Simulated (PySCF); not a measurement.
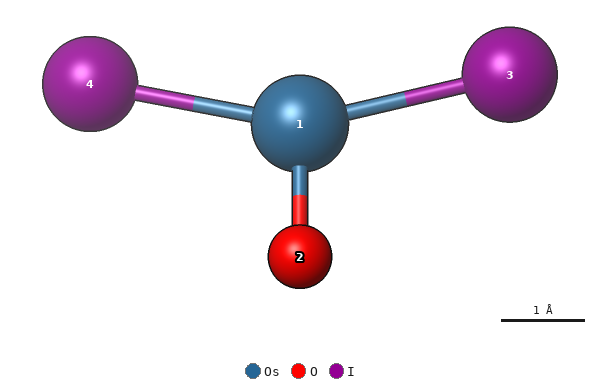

**Figure 1.** The structure (ball-and-stick view, seen at a tilt; atoms are numbered from 1 in the order of the input). Sticks mark near contacts.

## Frequency calculation of OsOI$_{2}$

OsOI$_{2}$, multiplicity 5, computed with UKS-based PBE0, Os def2-SVP with ECP60, O def2-SVP, I def2-SVP with ECP28; non-relativistic Hamiltonian with a scalar-relativistic core potential; density fitting (PySCF 2.14.0).

### The input
```python
from pyscf import gto, scf, dft
mol = gto.M(atom='''
Os     0.000000    -0.000000    -0.259120
O     -0.000000    -0.000003    -1.998958
I     -2.533823     0.000001     0.322011
I      2.533823     0.000001     0.322011''',
    basis={'Os': 'def2-SVP', 'O': 'def2-SVP', 'I': 'def2-SVP'},
    ecp={'Os': 'def2-SVP', 'I': 'def2-SVP'},
    charge=0, spin=4)
mf = dft.UKS(mol, xc='PBE0')
mf.grids.atom_grid = (75, 302)
aux = {'Os': 'def2-universal-JKFIT', 'O': 'def2-universal-JKFIT', 'I': 'def2-universal-JKFIT'}
mf = mf.density_fit(auxbasis=aux)
mf.conv_tol = 1e-09
mf.diis_space = 10
mf.max_cycle = 60
mf.verbose = 4
mf.kernel()
```

The script is an equivalent of the set-up of the self-consistent field. The run itself was carried out by a driver, which started from the orbitals of the step before it where there was one and computed the further properties.

Run as:
```bash
OMP_NUM_THREADS=4 python axn.py task.json out
```

### Log
```
init E= -761.201070764019
  alpha nocc = 39  HOMO = -0.24764340677649  LUMO = -0.0847753822128957
  beta  nocc = 35  HOMO = -0.287227467761123  LUMO = -0.174190277131797
  HOMO = -0.247643406776  LUMO = -0.174190277132  gap/eV = 1.99876
cycle= 1 E= -761.201070764012  delta_E= 7.28e-12  |g|= 3.84e-06  |ddm|= 4.99e-06
  alpha nocc = 39  HOMO = -0.24764431050394  LUMO = -0.0847765226046605
  beta  nocc = 35  HOMO = -0.287227410148971  LUMO = -0.174191555230861
  HOMO = -0.247644310504  LUMO = -0.174191555231  gap/eV = 1.99875
Extra cycle  E= -761.201070763935  delta_E= 7.64e-11  |g|= 1.36e-05  |ddm|= 1.47e-05
converged SCF energy = -761.201070763935  <S^2> = 6.0183932  2S+1 = 5.0073519
```

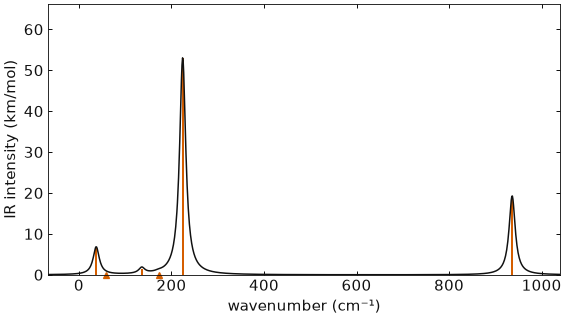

**Figure 2.** Harmonic infrared spectrum, unscaled: sticks (degenerate modes added up, dark ones marked on the axis) with a Lorentzian envelope of 16 cm⁻¹ full width, scaled to the tallest stick. 6 modes from 37 to 936 cm⁻¹, none imaginary. The strongest line is at 224 cm⁻¹ (53 km/mol). All modes, in cm⁻¹ (km/mol): 37 (6.8), 59 (0.0), 136 (1.4), 172 (0.2), 224 (53), 936 (19.3).

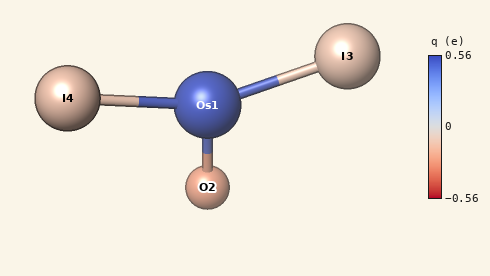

**Figure 3.** Mulliken charges, as the colour of each atom (ball-and-stick view, seen at a tilt; atoms are numbered from 1 in the order of the input). By element: Os +0.53, O −0.28 and I −0.13 e.

### Key numbers

| quantity | value |
| --- | --- |
| outcome | converged |
| total energy | −761.201071 hartree |
| ⟨S²⟩ | 6.018 |
| zero-point energy | 0.003567 hartree |
| dipole moment | 1.88 D |
| wavenumbers, lowest and highest | 37 and 936 cm⁻¹ |
| hardware | 4 threads of Arm Neoverse V2, 24 GiB of memory available, shared host |
| wall time | 57 s (CPU time 3.1 min) |
| peak memory | 1.2 GiB |
